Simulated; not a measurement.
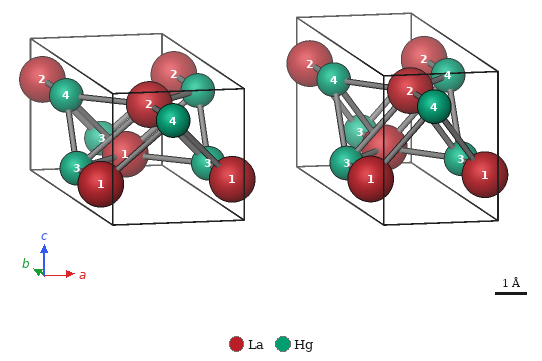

Two geometries of crystalline LaHg (built on the CrB type), drawn at one scale. One is the start of a relaxation, the other its converged end. The picture is a ball-and-stick view of the conventional cell (2 times the calculation's cell), seen slightly off an axis. Lengths and directions refer to the drawn axes.

Level of theory: DFT PBEsol, scalar-relativistic, plane waves, PAW. (plane-wave cutoff 420 eV; k-point mesh 8 × 8 × 8; occupations gaussian; smearing width 0.05 eV; no spin polarisation; cell and atoms relaxed; force threshold 0.01 eV/Å; at most 60 steps)

### Which one is relaxed?

The right one is the relaxed one. The largest moves relative to the cell, 0.14 Å, are those of Hg3 and Hg4. Hg3 goes along −b. Largest moves by element: Hg 0.14 Å, La 0.06 Å. The volume changes by +4.5 %, with a 4.385 → 3.813 Å (−13.0 %), b 11.587 → 12.262 Å (+5.8 %), c 4.321 → 4.906 Å (+13.6 %). Among the contacts that change: Hg3–Hg4 2.620 → 3.068 Å, La1–Hg3 3.269 → 3.356 Å, La1–Hg4 3.219 → 3.240 Å. The space group stays Cmcm (No. 63). Over 9 accepted moves (11 points after the start) the energy falls by 191 meV per atom. The largest force component goes from 2 to 0.0015 eV/Å. Pressure: 6.93 GPa at the start and 0.02 GPa at the end. The SCF was repeated twice at an unchanged geometry on a basis and grid sized afresh for the cell, which shifted the energy by 2.0 meV per atom at most. The run took roughly 11 core-minutes on a shared host.
